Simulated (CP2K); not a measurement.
**singlet CH5BF: an attempt with CP2K**

Aim: energy and gradient of CH5BF.

The results are computed with CP2K 2026.2.

**1. The structure to begin with**

CH5BF has 8 atoms, charge 0, and is taken as a singlet. As SMILES of the parent species, `[BH3-]CF`. The shape is that of a GFN2-xTB optimisation. That shape belongs to the parent species and isn't relaxed for this state.

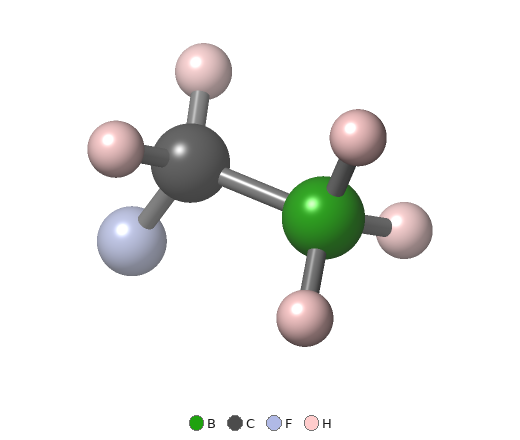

Viewed from a chosen angle; boron green, carbon dark grey, fluorine light blue, hydrogen pink.

**2. The run**

The input, qs.inp:

```
&GLOBAL
   PROJECT qs
   RUN_TYPE ENERGY_FORCE
   PRINT_LEVEL MEDIUM
&END

&FORCE_EVAL
   METHOD Quickstep
   &DFT
      CHARGE 0
      MULTIPLICITY 1
      ! Quickstep
      &QS
         METHOD PM3
         EPS_DEFAULT 1.0E-10
         &SE
            &COULOMB
               CUTOFF [angstrom] 50
               RC_RANGE [angstrom] 0
            &END
            &EXCHANGE
               CUTOFF [angstrom] 50
               RC_RANGE [angstrom] 0
            &END
         &END
      &END
      ! no periodic images
      &POISSON
         PERIODIC NONE
         POISSON_SOLVER ANALYTIC
      &END
      &SCF
         SCF_GUESS ATOMIC
         EPS_SCF 1.0E-06
         MAX_SCF 80
         &DIAGONALIZATION
            ALGORITHM STANDARD
         &END
         &MIXING
            METHOD DIRECT_P_MIXING
            ALPHA 0.4
         &END
      &END
      ! extra output
      &PRINT
         &MOMENTS
            PERIODIC F
            REFERENCE COM
            MAX_MOMENT 1
         &END
         &MO ON
            ENERGIES T
            OCCUPATION_NUMBERS T
            NDIGITS 6
            &EACH
               QS_SCF 0
            &END
            ADD_LAST NUMERIC
         &END
         &HIRSHFELD OFF
         &END
      &END
   &END
   ! atoms, cell and kinds
   &SUBSYS
      &CELL
         ABC [angstrom] 10.9 10.9 10.5
         PERIODIC NONE
      &END
      &COORD
         B     -0.551780     0.539550    -0.373100
         C      0.485140    -0.493460     0.382030
         F      1.540350    -1.002140    -0.412970
         H     -1.114370    -0.016270    -1.298200
         H      0.038640     1.528210    -0.767380
         H     -1.377000     0.863650     0.473950
         H      0.998440    -0.024140     1.234850
         H     -0.019400    -1.395390     0.760820
      &END
      &TOPOLOGY
         &CENTER_COORDINATES
         &END
      &END
   &END
   &PRINT
      &FORCES ON
      &END
   &END
&END
```

Launch:

```sh
$ OMP_NUM_THREADS=1 cp2k.psmp -i qs.inp -o qs.out
```

Output:

```text
CP2K| version string:                                       CP2K version 2026.2
 CP2K| Input file name                                                    qs.inp

 GLOBAL| Basis set file name                                           BASIS_SET
 GLOBAL| Potential file name                                           POTENTIAL
 GLOBAL| Coordinate file name                                      __STD_INPUT__
 GLOBAL| Method name                                                        CP2K
 GLOBAL| Project name                                                         qs
 GLOBAL| Run type                                                   ENERGY_FORCE
 GLOBAL| FFT library                                                       FFTW3
 GLOBAL| Diagonalization library                                       ScaLAPACK
 GLOBAL| Global print level                                               MEDIUM
 GLOBAL| Total number of message passing processes                             1
 GLOBAL| Number of threads for this process                                    1
 GLOBAL| CPU model name                                                  UNKNOWN

 CELL| Volume [angstrom^3]:                                          1247.505000
 CELL| Vector a [angstrom]:      10.900     0.000     0.000   |a| =    10.900000
 CELL| Vector b [angstrom]:       0.000    10.900     0.000   |b| =    10.900000
 CELL| Vector c [angstrom]:       0.000     0.000    10.500   |c| =    10.500000
 CELL| Angle (b,c), alpha [degree]:                                    90.000000
 CELL| Angle (a,c), beta  [degree]:                                    90.000000
 CELL| Angle (a,b), gamma [degree]:                                    90.000000
 CELL| Numerically orthorhombic:                                             YES
 CELL| Periodicity                                                          NONE

 GENERATE|  Preliminary Number of Bonds generated:                             0
 GENERATE|  Achieved consistency in connectivity generation.

                                   2008 - 2015

 SEMIEMPIRICAL|                             Coulomb Integral cutoff/taper values
 SEMIEMPIRICAL| Cutoff [a.u.]                                             94.486
 SEMIEMPIRICAL| Taper  [a.u.]                                             94.486
 SEMIEMPIRICAL| Range  [a.u.]                                              0.000

 SEMIEMPIRICAL|                            Exchange Integral cutoff/taper values
 SEMIEMPIRICAL| Cutoff [a.u.]                                             94.486
 SEMIEMPIRICAL| Taper  [a.u.]                                             94.486
 SEMIEMPIRICAL| Range  [a.u.]                                              0.000

 *******************************************************************************
 *   ___                                                                       *
 *  /   \                                                                      *
 * [ABORT]                                                                     *
 *  \___/            Use the LSD option for an odd number of electrons         *
 *    |                                                                        *
 *  O/|                                                                        *
 * /| |                                                                        *
 * / \                                                   qs_environment.F:2033 *
 *******************************************************************************

 ===== Routine Calling Stack =====

            2 qs_init_subsys
            1 CP2K

Program received signal SIGABRT: Process abort signal.

Backtrace for this error:
#0  0x56dc2fa9f957 in ???
#1  0x56dc50354cac in __pthread_kill_implementation
#2  0x56dc502fbfb7 in raise
#3  0x56dc502e5d37 in abort
#4  0x56dc30172d83 in ???
#5  0x56dc30174297 in ???
#6  0x56dc30174497 in ???
#7  0x56dc2fd42323 in ???
#8  0x56dc2fd45af3 in ???
#9  0x56dc2fb4546f in ???
#10  0x56dc30426783 in ???
#11  0x56dc30429d0b in ???
#12  0x56dc2fb40db3 in ???
#13  0x56dc2fb3ef13 in ???
#14  0x56dc502e6573 in __libc_start_call_main
#15  0x56dc502e6657 in __libc_start_main_impl
#16  0x56dc2fb3f06f in ???
#17  0xffffffffffffffff in ???
```

Wall time 0.22 s (1 thread of Arm Neoverse V1, shared host).

**3. Diagnosis**

The job broke off with an error.

The telling line is `\___/            Use the LSD option for an odd number of electrons`. Cause: the electron count doesn't fit the spin or reference typed: an even count needs an odd multiplicity, an odd count an even one. To mend it: charge -1 in place of 0. That is the species meant; for the charge typed, the multiplicity would have to change.
